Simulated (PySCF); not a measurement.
Input

```
{"job": {"kind": "nmr", "xc": "PBE0", "basis": "pcSseg-1"}, "charge": 0, "multiplicity": 1}
C      2.722341    -0.057096    -1.321232
Si     2.070873     0.879869     0.196832
C      0.641587    -0.099576     0.993031
C     -0.480079    -0.468424     0.028700
C     -1.193549     0.757597    -0.592216
Si    -3.013606     0.140061    -0.631238
Si    -1.999792    -1.425885     0.752420
H      3.592880     0.439416    -1.739007
H      1.974109    -0.116580    -2.106701
H      3.013560    -1.072825    -1.067247
H      3.151151     1.025842     1.184123
H      1.633321     2.222541    -0.208289
H      0.223274     0.475992     1.822348
H      1.042183    -1.017078     1.433183
H     -0.045531    -1.064621    -0.780945
H     -0.752756     1.061883    -1.541203
H     -1.098120     1.612920     0.078965
H     -3.450561    -0.258195    -1.976156
H     -3.981319     1.139701    -0.162041
H     -2.100356    -1.288353     2.211713
H     -1.958527    -2.870243     0.486678
```

Launched as:

```sh
OMP_NUM_THREADS=1 python probes_run.py task.json out
```

Geometry: GFN2-xTB.

Computed with PySCF 2.14.0, PBE0/pcSseg-1, SCF density, gas phase, non-relativistic.

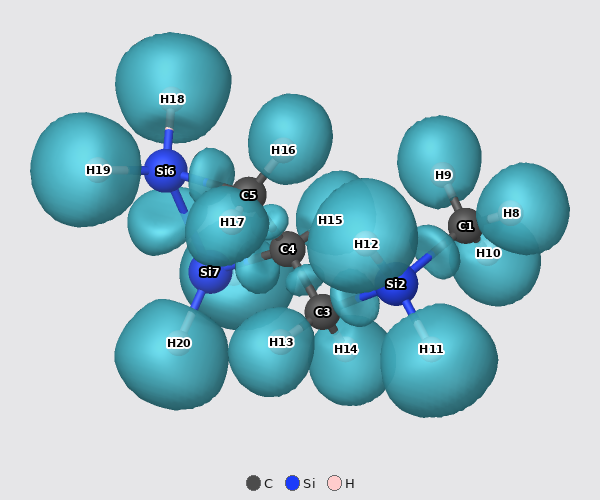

C4H14Si3. Isosurface of the electron localisation function at 0.85 (cyan), seen at a tilt. Core shells and regions of very low density are left out.

> What do the ELF domains correspond to?

At this value the surface marks out two regions between bonded C–C atoms (shared pairs), four regions between bonded C–Si atoms (shared pairs), one region between bonded Si–Si atoms (shared pairs) and 14 regions around hydrogen nuclei.

Values along some short contacts:
C–C (1.52 Å): the ELF peaks at about 0.95 between the atoms: a shared electron pair. C–Si (1.90 Å): the ELF peaks at about 0.95 between the atoms, as expected for a shared electron pair.

Cost: the PBE0/pcSseg-1 NMR shielding run behind this (21 atoms in its input) needed 81 s of wall time on one thread of Arm Neoverse N1, with a peak memory of 0.95 GiB. The host was shared with other jobs.
